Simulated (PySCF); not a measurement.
C₂Cl₂F₆Ge (Ge(CF3)2Cl2)

```
atom    x (Å)    y (Å)    z (Å)
  Ge  -0.6242   0.0340  -0.3798
   C  -0.5308  -0.1782   1.6061
   F  -1.7171   0.0174   2.1707
   F   0.3250   0.7170   2.1034
   F  -0.1021  -1.3931   1.9374
   C   1.1950   0.1211  -1.2053
   F   1.9258  -0.9115  -0.7805
   F   1.8246   1.2440  -0.8684
   F   1.1181   0.0636  -2.5304
  Cl  -1.6831   1.8345  -0.7884
  Cl  -1.6332  -1.6342  -1.2340
```

Geometry: PBE0-D3(BJ)/def2-SVP.

Computed with PySCF 2.14.0, wB97X-D/def2-SVPD, SCF density, gas phase.

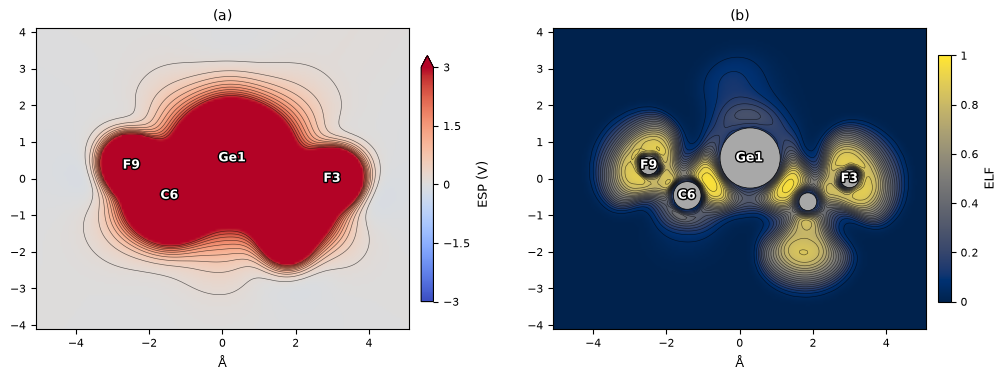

Figure 1. (a) electrostatic potential; (b) electron localisation function on the plane of atoms Ge1, C6 and F9. Grey discs cover the atomic cores in the ELF map.

Interpret the plot.

Atoms in the plane: Ge, F and C. C–F (1.33 Å): the ELF peaks at about 0.85 between the atoms: a shared but strongly polarised pair. C–Ge (2.00 Å): the ELF peaks at about 1 in the valence shell of C, 0.7 Å from its nucleus, and is about 0.80 at the midpoint. The ELF also peaks beside F4, F3 and F9, away from the bonds: lone-pair regions. The potential has no marked negative region in this plane.

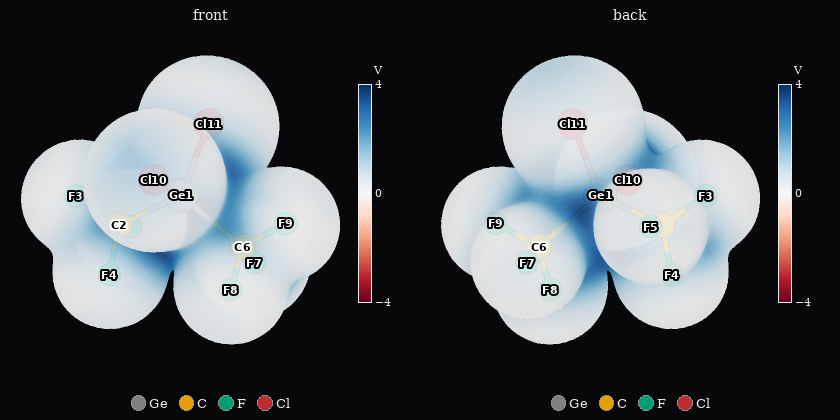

Figure 2. The electrostatic potential painted on the density surface at 0.004 e/bohr³, seen from the front and from behind; the colour scale runs from red (negative) to blue (positive).

Where is the surface potential most negative and most positive?

The most negative region (about −0.1 V) lies over the F atoms, the most positive (about +3.4 V, or +78 kcal/mol for a unit charge) over Ge1. Cl10 shows a σ-hole: about +1.0 V, or +23 kcal/mol for a unit charge at the tip opposite its bond, against about +0.1 V on its flanks. Cl11 shows a σ-hole: about +1.0 V, or +23 kcal/mol for a unit charge at the tip opposite its bond, against about +0.1 V on its flanks.

Cost: the TDDFT wB97X-D/def2-SVPD run behind this (11 atoms in its input) took 2.5 min (wall time) on one thread of Arm Neoverse V2, with a peak memory of 1.5 GiB. The host was shared with other jobs, which can slow a run.
